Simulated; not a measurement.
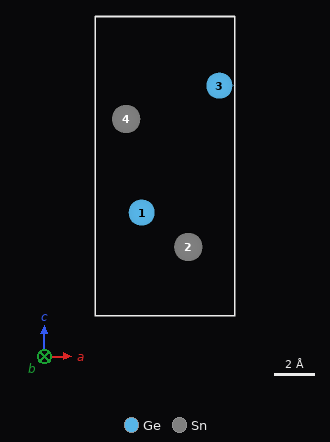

Fig. 1: The structure (spheres-only view of the cell of the calculation, with the vacuum cut short, along the b axis; atoms are numbered from 1 in the order of the input). An atom can appear more than once, as a periodic image.

**Run report: SnGe, single-point calculation**

The run: single-point calculation of SnGe (slab, 4 atoms in the cell). Method and program: DFT, PBE, dispersion d3bj, plane waves, PAW, PAW set soft_1.

The run did not end well. Figures and captions count atoms from 1; the log counts them from 0 in places.

## The input
```yaml
crystal:
  lattice:
    - [8.19840013, 0.0, 0.0]
    - [-4.09920006, 7.10002278, 0.0]
    - [0.0, 0.0, 36.0071952]
  atoms:
    - { symbol: Ge, position: [0.3333333333, 0.6666666667, 0.2847090596] }
    - { symbol: Sn, position: [0.6666666667, 0.3333333333, 0.2361685603] }
    - { symbol: Ge, position: [0.8888888889, 1.2222222222, 0.4637545677] }
    - { symbol: Sn, position: [1.2222222222, 0.8888888889, 0.4167228379] }
basis:
  ecutwfc: 420
kpoints:
  mp_grid: { grid: [9, 9, 1] }
hamiltonian:
  xc: pbe
  pseudopotentials: { kind: paw, paw: { folder: soft_1 } }
  dispersion: d3bj
scf:
  occupations: { method: gaussian, width: 0.05 }
  max_iter: 100
output:
  forces: true
  eigenvalues: true
efield:
  axis: 3
  dipole_correction: true
  ramp_width: 0.04
```

Launch command:
```bash
dft run input.yaml --threads 1 --pin off --max-ram 3072MiB --backend cpu --events-out ev --progress --plain --runs-dir out
```

## The program's output
```
Engine: dft, aarch64-unknown-linux-gnu
Pseudopotentials: kind: paw
Pseudopotential: Ge, paw, valence charge 14, recommended cutoff 420 eV (normal), [file]
Pseudopotential: Sn, paw, valence charge 14, recommended cutoff 420 eV (normal), [file]
Functional definition: PBE
  parameter kappa = 0.804
  parameter beta = 0.06672455060314922
  exchange = pbe_x(kappa = kappa, mu = beta*pi^2/3)
  correlation = pbe_c(beta = beta)
Crystal: 4 atoms, lattice volume = 2095.937 Å³
Basis set: ecut = 420 eV, 41023 PW (Γ), exchange–correlation on 120×120×486 points (8 copies of the dense FFT grid, shifted against one another)
Bands: 34, of which v1, the nominal top of the filled ones, is band 28 counted from 1 (27 counted from 0)
Symmetry: 1 space group operations
Space group: P1 (ITA 1), of the structure as read, at distance tolerance 1.3e-4 Å
k-points: 41 of 81 (time reversal used)
Non-local potential: Ge, projectors of the file, l = 0: 2, l = 1: 2, l = 2: 3, l = 3: 1
Non-local potential: Sn, projectors of the file, l = 0: 2, l = 1: 2, l = 2: 2, l = 3: 1
PAW form: soft (Blöchl's): semilocal exchange-correlation on the pseudo side does not see the compensation charge
PAW one-centre angular grid: Ge, 590 points (default); XC on 64 Gauss nodes
PAW one-centre angular grid: Sn, 590 points (default); XC on 64 Gauss nodes
Initial wavefunctions: pseudopotential atomic-orbital guess
Functional: x = pbe(κ = 0.804, μ = 0.2195149727645171), c = pbe(β = 0.06672455060314922)
SCF iter   1: F=—  HF=-20625.089339 eV  |F-HF|=—  |Δ(HF+E_count)|=         —  Δρ=4.91e-3  dr2=3.03e0  ethr=3.10e-3  p=-0.000 e·Å  D=-5.39e-8 V/Å  ΔV_dip=0.00 eV  dr2_dipole=9.61e-2  V_vac-E_F(+/−)=4.06/4.06 eV  ⟨swp⟩=7.2  Hψ=4915  notcnv=0
efield: sawtooth ramp at fractional position 0.8300 (placed from the atoms, in the widest stretch of the axis that holds none; the zero of the levels goes with the place), width 0.0400; the density the first Hamiltonian is built on has a dipole p = -0.000 e·Å; the dipole correction subtracts the counter field D = -5.39e-8 V/Å, which shifts the + side's vacuum level by +0.00 eV against the − side's; the planar-averaged density in the ramp window peaks in size at 1.4e-7 e/Å³
preconditioner: auto → LDOS  [metal: Δε(μ)=0.002 eV  Ē_g=0.490 eV  σ=0.050 eV  W_gap=0.03  n_scr=94 (ndim 8)  ℏωp=2.3 eV  f_vac=0.773  D(μ)=21.23/eV (n_scr^D=80)  β→1.0]
SCF iter   2: F=—  HF=-20624.927021 eV  |F-HF|=—  |Δ(HF+E_count)|=   1.62e-1  Δρ=3.24e-3  dr2=1.20e0  ethr=3.10e-3  p=-0.061 e·Å  D=-5.31e-3 V/Å  ΔV_dip=0.19 eV  dr2_dipole=2.60e-1  V_vac-E_F(+/−)=4.07/3.88 eV  ⟨swp⟩=2.0  Hψ=1901  notcnv=0
SCF iter   3: F=—  HF=-20624.927326 eV  |F-HF|=—  |Δ(HF+E_count)|=   3.05e-4  Δρ=1.30e-3  dr2=3.44e-1  ethr=2.15e-3  p=-0.039 e·Å  D=-3.33e-3 V/Å  ΔV_dip=0.12 eV  dr2_dipole=5.83e-2  V_vac-E_F(+/−)=4.06/3.94 eV  ⟨swp⟩=2.2  Hψ=1777  notcnv=0
SCF iter   4: F=—  HF=-20624.927109 eV  |F-HF|=—  |Δ(HF+E_count)|=   2.17e-4  Δρ=9.73e-4  dr2=7.72e-2  ethr=6.14e-4  p=-0.050 e·Å  D=-4.34e-3 V/Å  ΔV_dip=0.16 eV  dr2_dipole=8.76e-3  V_vac-E_F(+/−)=4.07/3.91 eV  ⟨swp⟩=1.2  Hψ=1466  notcnv=0
SCF iter   5: F=—  HF=-20624.923507 eV  |F-HF|=—  |Δ(HF+E_count)|=   3.60e-3  Δρ=1.76e-4  dr2=1.88e-3  ethr=1.38e-4  p=-0.055 e·Å  D=-4.78e-3 V/Å  ΔV_dip=0.17 eV  dr2_dipole=4.01e-6  V_vac-E_F(+/−)=4.07/3.90 eV  ⟨swp⟩=1.6  Hψ=1678  notcnv=0
SCF iter   6: F=—  HF=-20624.924147 eV  |F-HF|=—  |Δ(HF+E_count)|=   6.39e-4  Δρ=1.39e-4  dr2=3.23e-3  ethr=3.36e-6  p=-0.056 e·Å  D=-4.80e-3 V/Å  ΔV_dip=0.17 eV  dr2_dipole=5.30e-4  V_vac-E_F(+/−)=4.07/3.89 eV  ⟨swp⟩=2.0  Hψ=1743  notcnv=0
SCF iter   7: F=—  HF=-20624.924106 eV  |F-HF|=—  |Δ(HF+E_count)|=   4.02e-5  Δρ=4.53e-5  dr2=1.50e-4  ethr=3.36e-6  p=-0.055 e·Å  D=-4.73e-3 V/Å  ΔV_dip=0.17 eV  dr2_dipole=1.65e-5  V_vac-E_F(+/−)=4.07/3.90 eV  ⟨swp⟩=2.0  Hψ=1509  notcnv=0
SCF iter   8: F=—  HF=-20624.924106 eV  |F-HF|=—  |Δ(HF+E_count)|=   7.51e-7  Δρ=1.54e-5  dr2=3.80e-5  ethr=2.67e-7  p=-0.055 e·Å  D=-4.72e-3 V/Å  ΔV_dip=0.17 eV  dr2_dipole=5.09e-6  V_vac-E_F(+/−)=4.07/3.90 eV  ⟨swp⟩=2.0  Hψ=1514  notcnv=0
SCF iter   9: F=—  HF=-20624.924194 eV  |F-HF|=—  |Δ(HF+E_count)|=   8.80e-5  Δρ=9.21e-6  dr2=6.30e-6  ethr=6.79e-8  p=-0.055 e·Å  D=-4.72e-3 V/Å  ΔV_dip=0.17 eV  dr2_dipole=3.73e-7  V_vac-E_F(+/−)=4.07/3.90 eV  ⟨swp⟩=1.7  Hψ=1431  notcnv=0
SCF iter  10: F=—  HF=-20624.924195 eV  |F-HF|=—  |Δ(HF+E_count)|=   9.88e-7  Δρ=3.68e-6  dr2=1.11e-6  ethr=1.13e-8  p=-0.055 e·Å  D=-4.71e-3 V/Å  ΔV_dip=0.17 eV  dr2_dipole=1.46e-7  V_vac-E_F(+/−)=4.07/3.90 eV  ⟨swp⟩=2.4  Hψ=2408  notcnv=0
SCF iter  11: F=—  HF=-20624.924195 eV  |F-HF|=—  |Δ(HF+E_count)|=   7.58e-9  Δρ=9.72e-7  dr2=1.91e-7  ethr=1.99e-9  p=-0.055 e·Å  D=-4.71e-3 V/Å  ΔV_dip=0.17 eV  dr2_dipole=2.58e-8  V_vac-E_F(+/−)=4.07/3.90 eV  ⟨swp⟩=2.0  Hψ=1938  notcnv=0
```

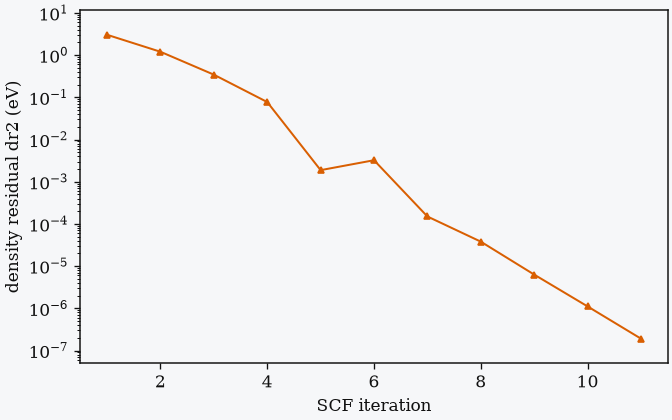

Fig. 2: Convergence of the self-consistent field: density residual dr2 against the SCF iteration. The run ended after 11 iterations.

## Outcome

- outcome: stopped at the time limit
- hardware: 1 thread of Arm Neoverse V2, 24 GiB of memory available, shared host
- wall time: 2.8 min
- peak memory: 2.7 GiB

## Diagnosis

This input holds a deliberate fault: a lattice typed in bohr (`crystal.lattice`). Numbers in bohr are read as ångström, so the cell is 1.89 times too large and the atoms hardly bond. The run was cut off by its time limit, so the output is incomplete.
